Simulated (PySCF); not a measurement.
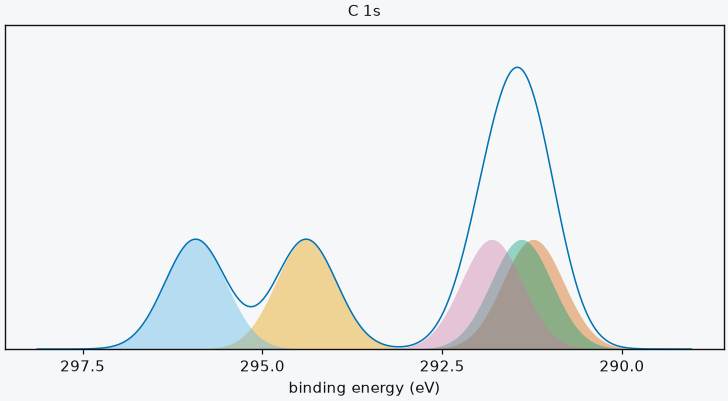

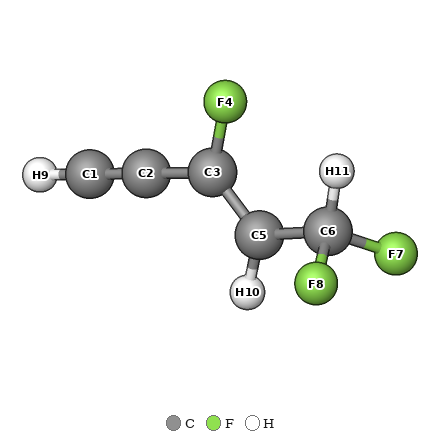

Simulated XPS of C₅H₃F₃, SMILES C#C/C(F)=C/C(F)F. Vertical core-electron binding energies by ΔSCF (B3LYP, pcX-2 on the ionised atom, pcseg-1 elsewhere, spin-free X2C; PySCF 2.14.0, at a PBE0-D3(BJ)/def2-SVP geometry (no frequency check)), gas phase, against the vacuum level. One atom of each kind was ionised; within a panel, areas follow the number of like atoms, Gaussians of 1.0 eV full width. Only the regions named are shown. Lines closer than the width merge in the curve.

> Which atoms give which peak?

| level | atoms | binding energy (eV) |
| --- | --- | --- |
| C 1s | C6 | 295.9 |
| C 1s | C3 | 294.4 |
| C 1s | C2 | 291.8 |
| C 1s | C1 | 291.4 |
| C 1s | C5 | 291.2 |

> How large is the chemical shift across the C 1s region?

4.7 eV, from C5 at 291.2 eV to C6 at 295.9 eV.

Note: one conformer of a flexible molecule.

Cost: the PySCF run behind this (11 atoms in its input) took 65 s (wall time) on one thread of Arm Neoverse V2, with a peak memory of 0.62 GiB. The host was shared, so the time is rough.
